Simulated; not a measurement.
**Geometry relaxation of CH5AlBO (charge +1) (part 2 of 2)**

The same run, continued: CH5AlBO, charge +1; RKS PBE-D4/def2-SVP.

Geometry of the input (Å):
```
B  -0.2381  1.5782  0.2955
Al -0.0744  0.2925  -0.5878
C  0.2001  -1.0488  0.6366
O  0.2748  -1.7438  -0.0588
H  0.8096  2.1220  0.4884
H  -1.3791  1.7655  0.6094
H  -0.0808  -0.1272  -2.0714
H  0.2970  -1.2933  1.7887
H  0.1909  -1.5451  -1.1006
```

**Trajectory as extended XYZ, continued**
```
9
Properties=species:S:1:pos:R:3:forces:R:3 step=5 energy=-10414.71199
B    -0.3208    2.1221    0.4211   -0.0418   0.2478   0.1864
Al   -0.1103    0.4504   -0.8066    0.1160  -0.3837   0.1100
C     0.2334   -1.2261    0.4645   -0.0019  -0.7111  -0.2070
O     0.3480   -2.3383   -0.1735   -0.0357   0.9740  -0.1076
H     0.6765    2.6966    0.8241   -0.1194   0.0211  -0.0850
H    -1.4009    2.3578    0.9347    0.0964   0.0612  -0.0877
H    -0.0118   -0.5680   -2.0638   -0.0295   0.1774  -0.0627
H     0.3008   -1.3941    1.5671    0.0187  -0.0420  -0.0813
H     0.2849   -2.1003   -1.1676   -0.0029  -0.3448   0.3351
9
Properties=species:S:1:pos:R:3:forces:R:3 step=6 energy=-10414.74871
B    -0.3328    2.2104    0.4429    0.0424   0.1033   0.1134
Al   -0.0989    0.4206   -0.7042   -0.1762  -0.1851   0.2600
C     0.1928   -1.3622    0.4588    0.4997  -0.3294   0.0898
O     0.4459   -2.4349   -0.2002   -0.7593   0.7702  -0.4207
H     0.6359    2.8663    0.7987   -0.1098  -0.1319  -0.1422
H    -1.4231    2.5465    0.8879    0.1362  -0.1264  -0.1915
H    -0.0032   -0.4658   -2.0567   -0.0361   0.1730   0.0140
H     0.3485   -1.5458    1.5530   -0.0575   0.0119  -0.1276
H     0.2349   -2.2351   -1.1801    0.4606  -0.2856   0.4047
9
Properties=species:S:1:pos:R:3:forces:R:3 step=7 energy=-10414.81948
B    -0.3294    2.2266    0.4441   -0.0907   0.1346   0.1688
Al   -0.1288    0.3972   -0.6090    0.0334  -0.1281  -0.0600
C     0.2255   -1.4186    0.4746    0.1081   0.0012   0.0110
O     0.4349   -2.4852   -0.1941   -0.2761   0.3237  -0.5038
H     0.6413    2.9032    0.7456   -0.1017  -0.1053  -0.0916
H    -1.4287    2.6065    0.8259    0.1738  -0.0729  -0.1092
H    -0.0599   -0.3042   -2.0697   -0.0308   0.0507   0.1967
H     0.3362   -1.6261    1.5674   -0.0067  -0.0106  -0.0611
H     0.3088   -2.2994   -1.1849    0.1907  -0.1932   0.4493
9
Properties=species:S:1:pos:R:3:forces:R:3 step=8 energy=-10414.83211
B    -0.3335    2.2218    0.4601   -0.0747   0.1779  -0.0155
Al   -0.1188    0.3960   -0.5830    0.0450  -0.1007  -0.0191
C     0.2470   -1.4194    0.4731   -0.0255  -0.0332   0.0113
O     0.4094   -2.4871   -0.2042   -0.0366   0.2071  -0.4151
H     0.6406    2.9057    0.7190   -0.0604  -0.0662   0.0005
H    -1.4323    2.6232    0.8055    0.1171  -0.0633  -0.0136
H    -0.0769   -0.2997   -2.0372   -0.0057   0.0258   0.0792
H     0.3265   -1.6447    1.5638    0.0115  -0.0233  -0.0283
H     0.3378   -2.2958   -1.1971    0.0293  -0.1241   0.4006
9
Properties=species:S:1:pos:R:3:forces:R:3 step=9 energy=-10414.83330
B    -0.3331    2.2268    0.4606   -0.0661   0.1795  -0.0295
Al   -0.1145    0.3983   -0.5737    0.0452  -0.1832  -0.1059
C     0.2467   -1.4220    0.4734   -0.0159   0.0022   0.0687
O     0.4067   -2.4833   -0.2125   -0.0301   0.1484  -0.3178
H     0.6378    2.9152    0.7154   -0.0488  -0.0587   0.0080
H    -1.4336    2.6241    0.8007    0.0954  -0.0531  -0.0015
H    -0.0717   -0.3203   -2.0251   -0.0090   0.0798   0.1328
H     0.3297   -1.6557    1.5619    0.0079  -0.0230  -0.0237
H     0.3319   -2.2832   -1.2006    0.0214  -0.0919   0.2688
9
Properties=species:S:1:pos:R:3:forces:R:3 step=10 energy=-10414.83742
B    -0.3391    2.2507    0.4382   -0.0008   0.0141   0.1036
Al   -0.1022    0.3924   -0.5405    0.0124  -0.0931  -0.1428
C     0.2546   -1.4360    0.4799   -0.0222  -0.0355   0.0943
O     0.3954   -2.4818   -0.2327    0.0327   0.0737  -0.1116
H     0.6315    2.9316    0.7020   -0.0173   0.0112  -0.0329
H    -1.4367    2.6361    0.7881    0.0184   0.0035  -0.0361
H    -0.0695   -0.3328   -1.9836    0.0060   0.0443   0.0568
H     0.3360   -1.6991    1.5617    0.0030  -0.0098  -0.0230
H     0.3300   -2.2610   -1.2131   -0.0323  -0.0084   0.0917
9
Properties=species:S:1:pos:R:3:forces:R:3 step=11 energy=-10414.83984
B    -0.3392    2.2518    0.4407    0.0210  -0.0070   0.0199
Al   -0.0980    0.3870   -0.5303   -0.0140  -0.0317  -0.0603
C     0.2517   -1.4420    0.4875    0.0171  -0.0515   0.0523
O     0.3966   -2.4747   -0.2433    0.0076   0.0075   0.0159
H     0.6279    2.9407    0.6909    0.0031   0.0161  -0.0074
H    -1.4381    2.6398    0.7763   -0.0190   0.0080  -0.0053
H    -0.0621   -0.3415   -1.9689    0.0080   0.0214   0.0256
H     0.3437   -1.7218    1.5644   -0.0063   0.0074  -0.0300
H     0.3176   -2.2394   -1.2172   -0.0175   0.0297  -0.0106
9
Properties=species:S:1:pos:R:3:forces:R:3 step=12 energy=-10414.84068
B    -0.3397    2.2562    0.4397    0.0192  -0.0215  -0.0180
Al   -0.0932    0.3824   -0.5179   -0.0098   0.0095  -0.0003
C     0.2547   -1.4500    0.4950    0.0110  -0.0591   0.0043
O     0.3922   -2.4703   -0.2546   -0.0023  -0.0341   0.1168
H     0.6231    2.9538    0.6803    0.0120   0.0125   0.0017
H    -1.4414    2.6435    0.7651   -0.0286   0.0085   0.0070
H    -0.0503   -0.3510   -1.9525    0.0030   0.0038   0.0056
H     0.3528   -1.7473    1.5667    0.0004   0.0199  -0.0330
H     0.3018   -2.2172   -1.2219   -0.0050   0.0604  -0.0841
9
Properties=species:S:1:pos:R:3:forces:R:3 step=13 energy=-10414.84097
B    -0.3402    2.2608    0.4369    0.0047  -0.0003  -0.0062
Al   -0.0905    0.3810   -0.5069   -0.0012  -0.0053   0.0105
C     0.2560   -1.4558    0.4976    0.0091  -0.0222   0.1053
O     0.3879   -2.4696   -0.2585   -0.0106  -0.0184  -0.1820
H     0.6209    2.9639    0.6703    0.0026   0.0037  -0.0004
H    -1.4440    2.6470    0.7602   -0.0077   0.0020   0.0017
H    -0.0436   -0.3615   -1.9367    0.0019  -0.0050  -0.0130
H     0.3570   -1.7679    1.5635   -0.0068   0.0594   0.0244
H     0.2964   -2.1978   -1.2265    0.0080  -0.0139   0.0598
9
Properties=species:S:1:pos:R:3:forces:R:3 step=14 energy=-10414.84197
B    -0.3408    2.2680    0.4334    0.0039  -0.0086  -0.0249
Al   -0.0834    0.3752   -0.4863    0.0035   0.0110   0.0337
C     0.2589   -1.4680    0.5075    0.0232  -0.0661   0.0095
O     0.3779   -2.4642   -0.2756    0.0049  -0.0034  -0.0201
H     0.6153    2.9812    0.6556    0.0041  -0.0022   0.0034
H    -1.4483    2.6519    0.7456   -0.0104   0.0029   0.0083
H    -0.0310   -0.3795   -1.9119   -0.0017  -0.0047  -0.0140
H     0.3689   -1.8010    1.5666   -0.0180   0.0497  -0.0020
H     0.2825   -2.1636   -1.2348   -0.0095   0.0214   0.0061
9
Properties=species:S:1:pos:R:3:forces:R:3 step=15 energy=-10414.84236
B    -0.3422    2.2734    0.4278    0.0029  -0.0100  -0.0032
Al   -0.0751    0.3705   -0.4690    0.0003   0.0135   0.0242
C     0.2653   -1.4780    0.5143   -0.0051  -0.0786  -0.0613
O     0.3739   -2.4610   -0.2881   -0.0191   0.0281   0.0520
H     0.6114    2.9923    0.6438   -0.0017  -0.0024  -0.0021
H    -1.4521    2.6549    0.7363    0.0005   0.0007  -0.0004
H    -0.0230   -0.3908   -1.8938   -0.0029  -0.0061  -0.0060
H     0.3728   -1.8244    1.5693    0.0078   0.0277  -0.0159
H     0.2689   -2.1369   -1.2406    0.0173   0.0272   0.0127
9
Properties=species:S:1:pos:R:3:forces:R:3 step=16 energy=-10414.84259
B    -0.3414    2.2736    0.4274    0.0004   0.0006  -0.0037
Al   -0.0759    0.3684   -0.4641   -0.0039   0.0067   0.0173
C     0.2630   -1.4815    0.5155    0.0094  -0.0483  -0.0598
O     0.3738   -2.4603   -0.2912    0.0027   0.0385   0.0334
H     0.6123    2.9937    0.6394   -0.0041  -0.0049  -0.0006
H    -1.4515    2.6563    0.7345    0.0053  -0.0015   0.0002
H    -0.0271   -0.3952   -1.8889    0.0031  -0.0049  -0.0032
H     0.3715   -1.8282    1.5698   -0.0062   0.0061  -0.0103
H     0.2754   -2.1267   -1.2424   -0.0065   0.0076   0.0268
9
Properties=species:S:1:pos:R:3:forces:R:3 step=17 energy=-10414.84268
B    -0.3414    2.2742    0.4268   -0.0044   0.0038   0.0047
Al   -0.0787    0.3679   -0.4616    0.0021  -0.0055   0.0013
C     0.2619   -1.4828    0.5142    0.0068  -0.0172  -0.0173
O     0.3764   -2.4603   -0.2924   -0.0028   0.0266   0.0058
H     0.6130    2.9936    0.6379   -0.0032  -0.0048  -0.0026
H    -1.4510    2.6579    0.7348    0.0060  -0.0004  -0.0016
H    -0.0267   -0.3982   -1.8856   -0.0006   0.0000  -0.0060
H     0.3703   -1.8285    1.5685   -0.0030  -0.0029  -0.0006
H     0.2762   -2.1239   -1.2427   -0.0009   0.0004   0.0163
```

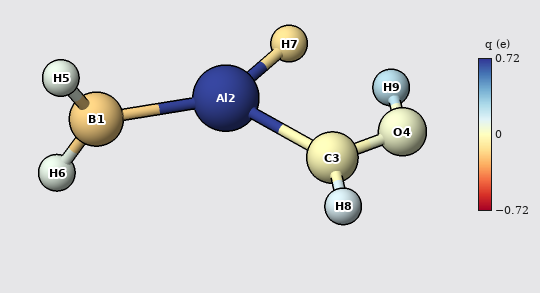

Fig. 1: Mulliken charges, as the colour of each atom (ball-and-stick view, seen at a tilt; atoms are numbered from 1 in the order of the input). By element: B −0.18, Al +0.68, C −0.02, O +0.04 and H −0.13 to +0.24 e.

**Summary**

```json
{"quantity": "outcome", "value": "converged"}
{"quantity": "total energy", "value": "−10414.8427 eV"}
{"quantity": "mean-field energy", "value": "−10414.7312 eV"}
{"quantity": "dispersion energy", "value": "−0.1115 eV"}
{"quantity": "SCF solution under orbital rotations", "value": "stable"}
{"quantity": "largest force (length of the vector) at the end", "value": "0.027 eV/Å"}
{"quantity": "hardware", "value": "2 threads of Intel Xeon @ 2.50GHz, 11 GiB of memory available, shared host"}
{"quantity": "wall time", "value": "45 s (CPU time 83 s)"}
{"quantity": "peak memory", "value": "0.16 GiB"}
```
